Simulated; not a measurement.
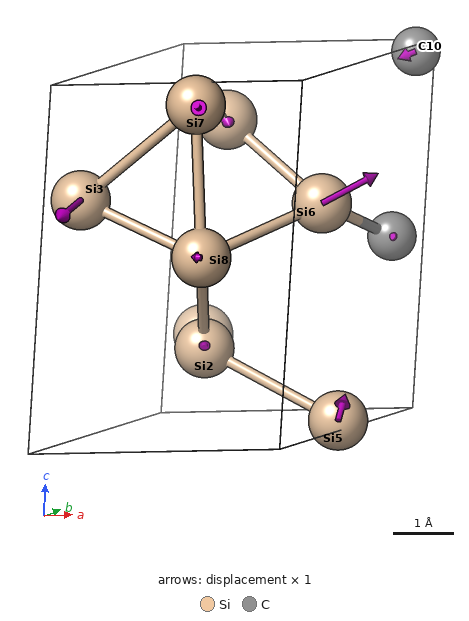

This is a relaxation of a crystal of Si₄C (a generated structure, set up in P1) (coarse preliminary run). The starting structure is drawn; purple arrows show the displacements (the part carried along by the change of the cell is left out), at their true length.

Style: ball-and-stick. Shown: the cell of the calculation, from a free direction.

Theory: DFT PBE, scalar-relativistic, plane waves, PAW.

Input file:
```yaml
crystal:
  lattice:
    - [4.7376720895, 0.0, 0.0]
    - [0.0959593554, 4.8059786501, 0.0]
    - [0.4297452747, 1.107663879, 6.0885620412]
  atoms:
    - { symbol: Si, position: [0.434885546, 0.5310085523, 0.8413351327] }
    - { symbol: Si, position: [0.4327824999, 0.4681340716, 0.2290877176] }
    - { symbol: Si, position: [0.107637503, 0.0759601198, 0.6784502215] }
    - { symbol: Si, position: [0.1784570153, 0.9419804504, 0.217139965] }
    - { symbol: Si, position: [0.9430779187, 0.5441152376, 0.0175249698] }
    - { symbol: Si, position: [0.8426764253, 0.5103862301, 0.611322384] }
    - { symbol: Si, position: [0.5741637329, 0.0139246408, 0.937999884] }
    - { symbol: Si, position: [0.5896806151, 0.0985483908, 0.5135543722] }
    - { symbol: C, position: [0.9361114874, 0.8830555718, 0.4793888455] }
    - { symbol: C, position: [0.9605272564, 0.9328867348, 0.9741965078] }
basis:
  ecutwfc: 420
kpoints:
  mp_grid: { grid: [4, 4, 4] }
hamiltonian:
  xc: pbe
scf:
  occupations: { method: gaussian, width: 0.1 }
  lower_state_search: "off"
output:
  forces: true
  stress: true
  eigenvalues: true
relax:
  adjacent_minimum: "off"
  f_tol: 0.04
  max_steps: 70
  cell: { stress_tol: 0.4 }
```

Launched with:
```bash
dft run input.yaml --threads 1 --pin off --max-ram 2560MiB --backend cpu --events-out ev --progress --plain --runs-dir out
```

> Atoms of which element are displaced furthest, and by how much?

Silicon: up to 1.11 Å, against 0.35 Å for carbon.

> Describe the change and its energy.

The energy falls by 2.235 eV per cell of the calculation in 20 accepted moves (25 points after the start). The largest force component goes from 1.3 to 0.0097 eV/Å. The pressure goes from 4.26 to 0.04 GPa. The line search rejected the trial steps at points 12, 21, 23 of the run, counted from 0. At 2 points the geometry stayed and the basis and grid were re-selected for the new cell (energy shift of 0.388 eV per cell of the calculation at most each time). The largest moves relative to the cell, 1.11 Å, are those of Si3 and Si6. Si3 goes along [1 −3 0]. By element the largest moves are Si 1.11 Å, C 0.35 Å. The drawn cell changes as follows: a 4.738 → 4.816 Å (+1.7 %), b 4.807 → 6.733 Å (+40.1 %), c 6.203 → 6.162 Å (−0.7 %), α 79.6° → 62.8°, β 86.0° → 71.6°, γ 88.9° → 68.5°; the volume changes by +17.4 %. Among the contacts that change: Si6–Si8 2.520 → 4.899 Å, Si1–Si3 3.059 → 5.302 Å, Si2–Si4 2.838 → 4.860 Å, Si3–Si6 2.401 → 4.262 Å. Near contacts open: Si1–Si7 (2.61 → 4.44 Å). Bond angles that change, for instance: Si7–Si4–C9 167.0° → 124.6°, Si1–Si7–Si4 89.4° → 124.8°, Si3–Si8–C9 144.4° → 110.6°. The space group stays P1 (No. 1). The run took 11 min on 1 thread of AMD EPYC (Zen 3) (shared host), peak memory 0.47 GiB.
